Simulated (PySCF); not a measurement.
# C₄H₆F₂: core binding energies at several levels of theory, part 4 of 4

PySCF 2.14.0. Atoms count from 0. The steps go on from the part before.

### Step 8. X-ray photoelectron lines: SCAN, X2C

The job: settings as JSON, then the geometry in Å.

```
{"job": {"kind": "xps", "basis": "def2-TZVP"}, "charge": 0, "multiplicity": 1}
C      1.625593    -0.558693    -0.347792
C      0.591314     0.499830    -0.539981
C     -0.687538     0.486541    -0.171702
F     -1.463178     1.554970    -0.433631
C     -1.531656    -0.534010     0.525594
F     -0.862696    -1.684124     0.825930
H      2.017063    -0.897681    -1.321112
H      2.485537    -0.155312     0.211742
H      1.240008    -1.429587     0.191963
H      0.900506     1.420207    -1.048680
H     -2.395515    -0.774057    -0.120671
H     -1.929267    -0.090969     1.456643
```

Level: delta-SCF UKS SCAN, def2-TZVP on the ionised atom, pcseg-1 elsewhere, spin-free X2C.

What it wrote:

```text
ground state, core basis on atom 0 (C), 131 functions
  cycle   1  E = -355.66255418  |g| = 6.14e-01
  cycle   2  E = -355.52664886  |g| = 1.00e+00
  cycle   3  E = -355.72935258  |g| = 1.71e-01
  cycle   4  E = -355.73650653  |g| = 5.77e-02
  cycle   5  E = -355.73712399  |g| = 2.21e-02
  cycle   6  E = -355.73723091  |g| = 4.96e-03
  cycle   7  E = -355.73723452  |g| = 9.12e-04
  cycle   8  E = -355.73723330  |g| = 4.98e-04
  E(ground) = -355.73829446 Eh
hole in C 1s of atom 0
  cycle   1  E = -344.49325440  |g| = 1.46e+00
  cycle   2  E = -343.97040822  |g| = 1.58e+00
  cycle   3  E = -344.93029264  |g| = 4.66e-01
  cycle   4  E = -344.97824515  |g| = 3.35e-01
  cycle   5  E = -345.03062638  |g| = 4.50e-02
  cycle   6  E = -345.03129965  |g| = 2.37e-02
  cycle   7  E = -345.03151609  |g| = 6.70e-03
  cycle   8  E = -345.03154043  |g| = 3.40e-03
  cycle   9  E = -345.03154921  |g| = 1.50e-03
  cycle  10  E = -345.03155121  |g| = 1.10e-03
  cycle  11  E = -345.03155326  |g| = 5.90e-04
  cycle  12  E = -345.03155394  |g| = 2.70e-04
  E(ion) = -345.03154258 Eh   <S^2> = 0.7670   hole on atom = 1.000   binding energy = 291.346 eV
ground state, core basis on atom 1 (C), 131 functions
  cycle   1  E = -355.74005478  |g| = 2.46e-02
  cycle   2  E = -355.73982835  |g| = 3.84e-02
  cycle   3  E = -355.74018536  |g| = 8.71e-03
  cycle   4  E = -355.74020490  |g| = 3.10e-03
  cycle   5  E = -355.74020504  |g| = 8.65e-04
  cycle   6  E = -355.74020601  |g| = 1.93e-04
  E(ground) = -355.74203176 Eh
hole in C 1s of atom 1
  cycle   1  E = -344.48971269  |g| = 1.48e+00
  cycle   2  E = -343.67879762  |g| = 1.78e+00
  cycle   3  E = -344.90875823  |g| = 5.63e-01
  cycle   4  E = -345.01035411  |g| = 3.19e-01
  cycle   5  E = -345.04370073  |g| = 9.03e-02
  cycle   6  E = -345.04673831  |g| = 2.84e-02
  cycle   7  E = -345.04713624  |g| = 9.23e-03
  cycle   8  E = -345.04720842  |g| = 5.86e-03
  cycle   9  E = -345.04725540  |g| = 2.98e-03
  cycle  10  E = -345.04727289  |g| = 2.34e-03
  cycle  11  E = -345.04727695  |g| = 8.57e-04
  cycle  12  E = -345.04727790  |g| = 1.61e-04
  E(ion) = -345.04860279 Eh   <S^2> = 0.7914   hole on atom = 1.000   binding energy = 290.983 eV
ground state, core basis on atom 2 (C), 131 functions
  cycle   1  E = -355.74400987  |g| = 3.10e-02
  cycle   2  E = -355.74349153  |g| = 5.60e-02
  cycle   3  E = -355.74419793  |g| = 9.11e-03
  cycle   4  E = -355.74421580  |g| = 3.38e-03
  cycle   5  E = -355.74421827  |g| = 9.82e-04
  cycle   6  E = -355.74421911  |g| = 2.84e-04
  E(ground) = -355.74615794 Eh
hole in C 1s of atom 2
  cycle   1  E = -344.41621479  |g| = 1.48e+00
  cycle   2  E = -343.11331345  |g| = 2.11e+00
  cycle   3  E = -344.83183069  |g| = 5.53e-01
  cycle   4  E = -344.93307738  |g| = 2.93e-01
  cycle   5  E = -344.96572566  |g| = 1.10e-01
  cycle   6  E = -344.96990649  |g| = 4.21e-02
  cycle   7  E = -344.97064436  |g| = 1.00e-02
  cycle   8  E = -344.97072451  |g| = 6.86e-03
  cycle   9  E = -344.97079189  |g| = 4.10e-03
  cycle  10  E = -344.97081903  |g| = 2.56e-03
  cycle  11  E = -344.97083307  |g| = 1.74e-03
  cycle  12  E = -344.97083688  |g| = 4.99e-04
  E(ion) = -344.97256435 Eh   <S^2> = 0.8017   hole on atom = 1.000   binding energy = 293.164 eV
ground state, core basis on atom 3 (F), 131 functions
  cycle   1  E = -355.77737093  |g| = 6.22e-02
  cycle   2  E = -355.77573234  |g| = 1.09e-01
  cycle   3  E = -355.77779534  |g| = 1.61e-02
  cycle   4  E = -355.77784485  |g| = 8.80e-03
  cycle   5  E = -355.77786191  |g| = 1.26e-03
  cycle   6  E = -355.77786121  |g| = 2.10e-04
  E(ground) = -355.78044038 Eh
hole in F 1s of atom 3
  cycle   1  E = -329.40858880  |g| = 2.46e+00
  cycle   2  E = -329.03122711  |g| = 2.04e+00
  cycle   3  E = -329.92883938  |g| = 8.23e-01
  cycle   4  E = -330.14328078  |g| = 5.21e-01
  cycle   5  E = -330.27420042  |g| = 6.66e-02
  cycle   6  E = -330.27575487  |g| = 3.55e-02
  cycle   7  E = -330.27636740  |g| = 5.83e-03
  cycle   8  E = -330.27637339  |g| = 4.18e-03
  cycle   9  E = -330.27638233  |g| = 8.96e-04
  cycle  10  E = -330.27638315  |g| = 5.71e-04
  cycle  11  E = -330.27638402  |g| = 4.20e-04
  E(ion) = -330.28557055 Eh   <S^2> = 0.7565   hole on atom = 1.000   binding energy = 693.751 eV
ground state, core basis on atom 4 (C), 131 functions
  cycle   1  E = -355.74105077  |g| = 7.43e-02
  cycle   2  E = -355.73934860  |g| = 1.27e-01
  cycle   3  E = -355.74185846  |g| = 9.47e-03
  cycle   4  E = -355.74187505  |g| = 4.36e-03
  cycle   5  E = -355.74187922  |g| = 1.61e-03
  cycle   6  E = -355.74188023  |g| = 2.38e-04
  E(ground) = -355.74276040 Eh
hole in C 1s of atom 4
  cycle   1  E = -344.40253923  |g| = 1.46e+00
  cycle   2  E = -341.88423806  |g| = 2.33e+00
  cycle   3  E = -344.55932899  |g| = 9.53e-01
  cycle   4  E = -344.85360608  |g| = 4.53e-01
  cycle   5  E = -344.92640345  |g| = 1.37e-01
  cycle   6  E = -344.93031919  |g| = 7.53e-02
  cycle   7  E = -344.93285722  |g| = 3.00e-02
  cycle   8  E = -344.93331925  |g| = 6.93e-03
  cycle   9  E = -344.93334822  |g| = 3.64e-03
  cycle  10  E = -344.93335814  |g| = 2.33e-03
  cycle  11  E = -344.93336577  |g| = 1.33e-03
  cycle  12  E = -344.93337224  |g| = 1.05e-03
  cycle  13  E = -344.93337875  |g| = 9.38e-04
  cycle  14  E = -344.93338649  |g| = 6.34e-04
  cycle  15  E = -344.93339248  |g| = 3.43e-04
  E(ion) = -344.93438947 Eh   <S^2> = 0.7750   hole on atom = 1.000   binding energy = 294.111 eV
ground state, core basis on atom 5 (F), 131 functions
  cycle   1  E = -355.77691498  |g| = 5.45e-02
  cycle   2  E = -355.77639121  |g| = 7.69e-02
  cycle   3  E = -355.77720362  |g| = 1.27e-02
  cycle   4  E = -355.77722194  |g| = 6.61e-03
  cycle   5  E = -355.77723098  |g| = 1.89e-03
  cycle   6  E = -355.77723465  |g| = 1.47e-04
  E(ground) = -355.78004863 Eh
hole in F 1s of atom 5
  cycle   1  E = -329.41907253  |g| = 2.45e+00
  cycle   2  E = -328.07255861  |g| = 2.27e+00
  cycle   3  E = -329.59173942  |g| = 1.13e+00
  cycle   4  E = -330.22858900  |g| = 3.47e-01
  cycle   5  E = -330.23037598  |g| = 2.85e-01
  cycle   6  E = -330.27030140  |g| = 9.79e-02
  cycle   7  E = -330.27451025  |g| = 2.60e-02
  cycle   8  E = -330.27471946  |g| = 7.66e-03
  cycle   9  E = -330.27474036  |g| = 2.30e-03
  cycle  10  E = -330.27474296  |g| = 7.85e-04
  cycle  11  E = -330.27474286  |g| = 2.08e-04
  E(ion) = -330.28346270 Eh   <S^2> = 0.7560   hole on atom = 1.000   binding energy = 693.797 eV
```

Run time: 37 s. Hardware: 1 thread of Arm Neoverse V2, shared host; peak memory 0.55 GiB.

The holes in one table. −ε is the ground-state orbital energy:

```
     hole  stands for                                  environment  ΔSCF (eV)  −ε (eV)   ⟨S²⟩
C1s on C0          C0                        allylic methyl carbon     291.35    273.6  0.767
C1s on C1          C1                                    alkene CH     290.98    273.8  0.791
C1s on C2          C2  fully substituted alkene carbon bonded to F     293.16    275.9  0.802
F1s on F3          F3                             vinylic fluorine     693.75    667.2  0.756
C1s on C4          C4                  allylic sp3 CH2 bonded to F     294.11    276.2  0.775
F1s on F5          F5                    fluorine on an sp3 carbon     693.80    666.9  0.756
```

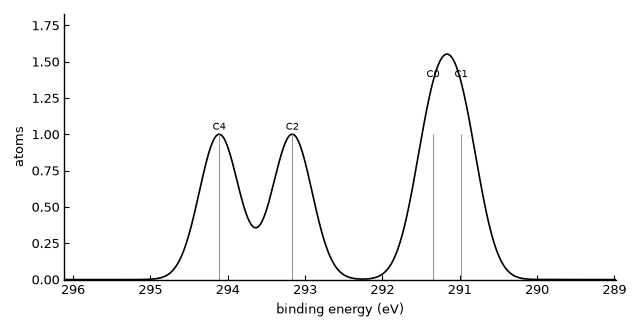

The C1s photoelectron lines, weighted by the number of atoms. Lines are broadened to a width of 0.60 eV (Gaussian).

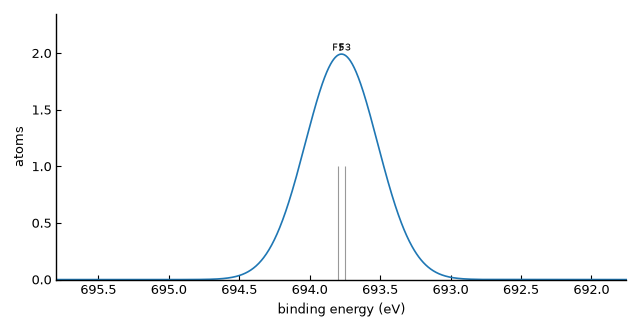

The F1s photoelectron lines, weighted by the number of atoms. Lines are broadened to a width of 0.60 eV (Gaussian).

### Step 9. Core-electron binding energies: SCAN, non-relativistic

Same as in step 8 but for these lines:

```diff
@@ -1,2 +1,2 @@
-{"job": {"kind": "xps", "basis": "def2-TZVP"}, "charge": 0, "multiplicity": 1}
+{"job": {"kind": "xps", "x2c": false}, "charge": 0, "multiplicity": 1}
 C      1.625593    -0.558693    -0.347792
```

With the program's defaults for keys left out, this is: delta-SCF UKS SCAN, pcX-2 on the ionised atom, pcseg-1 elsewhere, non-relativistic.

What it wrote:

```text
ground state, core basis on atom 0 (C), 145 functions
  cycle   1  E = -355.44053606  |g| = 6.08e-01
  cycle   2  E = -355.30783579  |g| = 9.90e-01
  cycle   3  E = -355.50568225  |g| = 1.71e-01
  cycle   4  E = -355.51273044  |g| = 6.09e-02
  cycle   5  E = -355.51342850  |g| = 2.27e-02
  cycle   6  E = -355.51353705  |g| = 5.31e-03
  cycle   7  E = -355.51354238  |g| = 9.52e-04
  cycle   8  E = -355.51354409  |g| = 5.20e-04
  cycle   9  E = -355.51354256  |g| = 7.91e-05
  E(ground) = -355.51422580 Eh
hole in C 1s of atom 0
  cycle   1  E = -344.27169800  |g| = 1.50e+00
  cycle   2  E = -343.70229215  |g| = 1.74e+00
  cycle   3  E = -344.74842839  |g| = 4.17e-01
  cycle   4  E = -344.77081033  |g| = 3.40e-01
  cycle   5  E = -344.82444646  |g| = 5.26e-02
  cycle   6  E = -344.82528023  |g| = 2.45e-02
  cycle   7  E = -344.82549936  |g| = 8.51e-03
  cycle   8  E = -344.82552992  |g| = 4.35e-03
  cycle   9  E = -344.82554180  |g| = 1.54e-03
  cycle  10  E = -344.82554466  |g| = 1.28e-03
  cycle  11  E = -344.82554799  |g| = 5.92e-04
  cycle  12  E = -344.82554746  |g| = 3.00e-04
  E(ion) = -344.82550345 Eh   <S^2> = 0.7686   hole on atom = 1.000   binding energy = 290.855 eV
ground state, core basis on atom 1 (C), 145 functions
  cycle   1  E = -355.51613519  |g| = 4.30e-02
  cycle   2  E = -355.51593537  |g| = 3.59e-02
  cycle   3  E = -355.51609466  |g| = 2.51e-02
  cycle   4  E = -355.51624236  |g| = 8.71e-03
  cycle   5  E = -355.51626010  |g| = 8.19e-04
  cycle   6  E = -355.51626182  |g| = 2.16e-04
  E(ground) = -355.51766457 Eh
hole in C 1s of atom 1
  cycle   1  E = -344.26780900  |g| = 1.51e+00
  cycle   2  E = -343.40633075  |g| = 1.94e+00
  cycle   3  E = -344.74234119  |g| = 4.93e-01
  cycle   4  E = -344.79855174  |g| = 3.51e-01
  cycle   5  E = -344.83871831  |g| = 9.10e-02
  cycle   6  E = -344.84165052  |g| = 2.75e-02
  cycle   7  E = -344.84201236  |g| = 1.11e-02
  cycle   8  E = -344.84210147  |g| = 6.71e-03
  cycle   9  E = -344.84214021  |g| = 3.03e-03
  cycle  10  E = -344.84215647  |g| = 2.35e-03
  cycle  11  E = -344.84216104  |g| = 8.23e-04
  cycle  12  E = -344.84216124  |g| = 1.75e-04
  E(ion) = -344.84338748 Eh   <S^2> = 0.7933   hole on atom = 1.000   binding energy = 290.462 eV
ground state, core basis on atom 2 (C), 145 functions
  cycle   1  E = -355.52017333  |g| = 4.53e-02
  cycle   2  E = -355.51987411  |g| = 4.35e-02
  cycle   3  E = -355.52012239  |g| = 2.81e-02
  cycle   4  E = -355.52030130  |g| = 6.50e-03
  cycle   5  E = -355.52031170  |g| = 1.53e-03
  cycle   6  E = -355.52031454  |g| = 3.93e-04
  E(ground) = -355.52187394 Eh
hole in C 1s of atom 2
  cycle   1  E = -344.19311288  |g| = 1.51e+00
  cycle   2  E = -342.73745692  |g| = 2.31e+00
  cycle   3  E = -344.65589200  |g| = 4.89e-01
  cycle   4  E = -344.71366168  |g| = 3.38e-01
  cycle   5  E = -344.75906842  |g| = 1.17e-01
  cycle   6  E = -344.76370479  |g| = 3.82e-02
  cycle   7  E = -344.76428425  |g| = 1.07e-02
  cycle   8  E = -344.76434763  |g| = 7.13e-03
  cycle   9  E = -344.76439006  |g| = 3.33e-03
  cycle  10  E = -344.76441273  |g| = 2.08e-03
  cycle  11  E = -344.76442192  |g| = 1.53e-03
  cycle  12  E = -344.76442481  |g| = 5.48e-04
  cycle  13  E = -344.76442514  |g| = 3.29e-04
  E(ion) = -344.76621754 Eh   <S^2> = 0.8006   hole on atom = 1.000   binding energy = 292.676 eV
ground state, core basis on atom 3 (F), 145 functions
  cycle   1  E = -355.55499072  |g| = 6.55e-02
  cycle   2  E = -355.55409199  |g| = 7.95e-02
  cycle   3  E = -355.55505147  |g| = 3.14e-02
  cycle   4  E = -355.55522899  |g| = 1.10e-02
  cycle   5  E = -355.55525718  |g| = 1.07e-03
  cycle   6  E = -355.55525562  |g| = 3.55e-04
  E(ground) = -355.55810296 Eh
hole in F 1s of atom 3
  cycle   1  E = -329.21127239  |g| = 2.58e+00
  cycle   2  E = -328.80213946  |g| = 2.30e+00
  cycle   3  E = -329.80175889  |g| = 7.73e-01
  cycle   4  E = -329.93919972  |g| = 5.77e-01
  cycle   5  E = -330.10211609  |g| = 5.75e-02
  cycle   6  E = -330.10316533  |g| = 3.57e-02
  cycle   7  E = -330.10379502  |g| = 5.31e-03
  cycle   8  E = -330.10380524  |g| = 2.76e-03
  cycle   9  E = -330.10380933  |g| = 9.99e-04
  cycle  10  E = -330.10380878  |g| = 5.37e-04
  cycle  11  E = -330.10381088  |g| = 3.95e-04
  E(ion) = -330.11302334 Eh   <S^2> = 0.7571   hole on atom = 1.000   binding energy = 692.396 eV
ground state, core basis on atom 4 (C), 145 functions
  cycle   1  E = -355.51734643  |g| = 8.19e-02
  cycle   2  E = -355.51566079  |g| = 1.25e-01
  cycle   3  E = -355.51809897  |g| = 1.54e-02
  cycle   4  E = -355.51811131  |g| = 1.18e-02
  cycle   5  E = -355.51814775  |g| = 2.44e-03
  cycle   6  E = -355.51814836  |g| = 3.53e-04
  E(ground) = -355.51871582 Eh
hole in C 1s of atom 4
  cycle   1  E = -344.17963709  |g| = 1.50e+00
  cycle   2  E = -341.57863952  |g| = 2.52e+00
  cycle   3  E = -344.39786988  |g| = 9.04e-01
  cycle   4  E = -344.65541155  |g| = 4.43e-01
  cycle   5  E = -344.71960972  |g| = 1.32e-01
  cycle   6  E = -344.72327267  |g| = 6.81e-02
  cycle   7  E = -344.72531258  |g| = 2.90e-02
  cycle   8  E = -344.72574012  |g| = 8.13e-03
  cycle   9  E = -344.72577726  |g| = 3.00e-03
  cycle  10  E = -344.72578589  |g| = 2.37e-03
  cycle  11  E = -344.72579447  |g| = 1.39e-03
  cycle  12  E = -344.72580085  |g| = 1.11e-03
  cycle  13  E = -344.72580818  |g| = 9.68e-04
  cycle  14  E = -344.72581620  |g| = 7.09e-04
  cycle  15  E = -344.72582252  |g| = 4.40e-04
  E(ion) = -344.72688730 Eh   <S^2> = 0.7764   hole on atom = 1.000   binding energy = 293.661 eV
ground state, core basis on atom 5 (F), 145 functions
  cycle   1  E = -355.55438169  |g| = 6.23e-02
  cycle   2  E = -355.55411843  |g| = 5.41e-02
  cycle   3  E = -355.55441054  |g| = 3.03e-02
  cycle   4  E = -355.55452542  |g| = 8.30e-03
  cycle   5  E = -355.55454317  |g| = 1.69e-03
  cycle   6  E = -355.55454525  |g| = 3.53e-04
  E(ground) = -355.55760878 Eh
hole in F 1s of atom 5
  cycle   1  E = -329.22155493  |g| = 2.57e+00
  cycle   2  E = -327.83649422  |g| = 2.53e+00
  cycle   3  E = -329.50396692  |g| = 1.07e+00
  cycle   4  E = -330.05407392  |g| = 3.49e-01
  cycle   5  E = -330.06223164  |g| = 2.72e-01
  cycle   6  E = -330.09845387  |g| = 8.91e-02
  cycle   7  E = -330.10192655  |g| = 2.65e-02
  cycle   8  E = -330.10215773  |g| = 6.10e-03
  cycle   9  E = -330.10217136  |g| = 2.11e-03
  cycle  10  E = -330.10217288  |g| = 7.25e-04
  cycle  11  E = -330.10217368  |g| = 1.86e-04
  E(ion) = -330.11082157 Eh   <S^2> = 0.7566   hole on atom = 1.000   binding energy = 692.442 eV
```

Wall time 38 s (1 thread of Arm Neoverse V2, shared host); peak memory 0.55 GiB.

Binding energies by hole, beside the orbital energy of the ground state; the difference holds orbital relaxation and, for a density functional, its self-interaction error:

```
     hole  stands for                                  environment  ΔSCF (eV)  −ε (eV)   ⟨S²⟩
C1s on C0          C0                        allylic methyl carbon     290.85    273.6  0.769
C1s on C1          C1                                    alkene CH     290.46    273.8  0.793
C1s on C2          C2  fully substituted alkene carbon bonded to F     292.68    275.9  0.801
F1s on F3          F3                             vinylic fluorine     692.40    666.5  0.757
C1s on C4          C4                  allylic sp3 CH2 bonded to F     293.66    276.2  0.776
F1s on F5          F5                    fluorine on an sp3 carbon     692.44    666.2  0.757
```

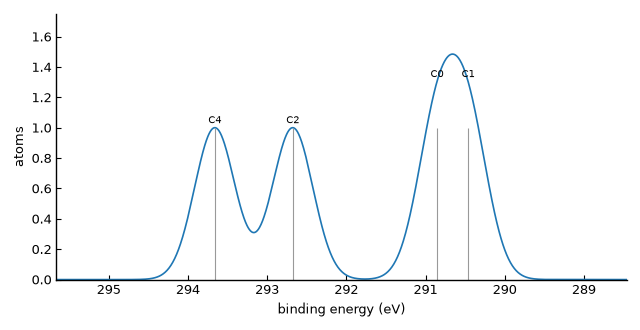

The C1s photoelectron lines, weighted by the number of atoms. Lines are broadened to a width of 0.60 eV (Gaussian).

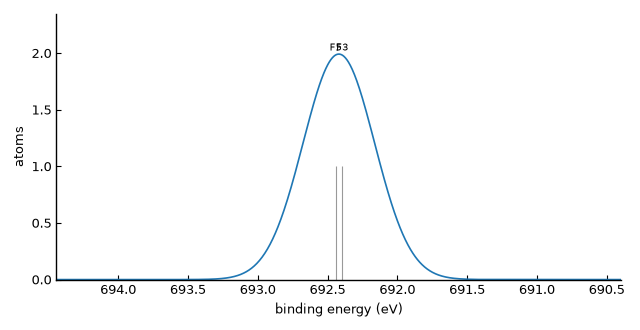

The F1s photoelectron lines, weighted by the number of atoms. Lines are broadened to a width of 0.60 eV (Gaussian).

### Step 10. Outcome

This closing draws on all 4 parts.

| quantity | value |
| --- | --- |
| C1s binding energies, SCAN/pcX-2 | C4 293.76, C2 292.78, C0 290.96, C1 290.56 eV |
| F1s binding energies, SCAN/pcX-2 | F5 693.08, F3 693.04 eV |
| C1s binding energies, B3LYP/pcX-2 | C4 293.82, C2 292.88, C0 291.06, C1 290.71 eV |
| F1s binding energies, B3LYP/pcX-2 | F5 692.75, F3 692.73 eV |
| C1s binding energies, PBE0/pcX-2 | C4 293.26, C2 292.35, C0 290.50, C1 290.18 eV |
| F1s binding energies, PBE0/pcX-2 | F5 692.18, F3 692.17 eV |
| C1s binding energies, PBE/pcX-2 | C4 292.73, C2 291.83, C0 290.08, C1 289.72 eV |
| F1s binding energies, PBE/pcX-2 | F5 691.91, F3 691.88 eV |
| C1s binding energies, HF/pcX-2 (standing for 2 of 4 atoms) | C4 293.91, C0 290.91 eV |
| F1s binding energies, HF/pcX-2 | F3 692.20, F5 692.19 eV |
| C1s binding energies, SCAN/pcX-1 | C4 293.76, C2 292.82, C0 290.97, C1 290.59 eV |
| F1s binding energies, SCAN/pcX-1 | F5 693.22, F3 693.17 eV |
| C1s binding energies, SCAN/def2-TZVP | C4 294.11, C2 293.16, C0 291.35, C1 290.98 eV |
| F1s binding energies, SCAN/def2-TZVP | F5 693.80, F3 693.75 eV |
| C1s binding energies, SCAN/pcX-2, non-relativistic | C4 293.66, C2 292.68, C0 290.85, C1 290.46 eV |
| F1s binding energies, SCAN/pcX-2, non-relativistic | F5 692.44, F3 692.40 eV |

In words: Single values in the summary come from the first sound run of each kind (SCAN/pcX-2), which need not be the best level. At B3LYP/pcX-2: The C1s levels kept as sound span 3.11 eV, from C1 (alkene CH) up to C4 (allylic sp3 CH2 bonded to F). At B3LYP/pcX-2: the F1s levels computed lie within 0.02 eV of one another, too close to rank. At PBE0/pcX-2: C4 (allylic sp3 CH2 bonded to F) binds its C1s electron 3.08 eV more tightly than C1 (alkene CH). At PBE/pcX-2: The C1s levels kept as sound span 3.01 eV, from C1 (alkene CH) up to C4 (allylic sp3 CH2 bonded to F). At PBE/pcX-2: the F1s levels computed lie within 0.02 eV of one another, too close to rank. At SCAN/pcX-1: The C1s levels kept as sound span 3.17 eV, from C1 (alkene CH) up to C4 (allylic sp3 CH2 bonded to F). At SCAN/def2-TZVP: the F1s levels computed lie within 0.05 eV of one another, too close to rank. At SCAN/pcX-2, non-relativistic: The C1s levels kept as sound span 3.20 eV, from C1 (alkene CH) up to C4 (allylic sp3 CH2 bonded to F).
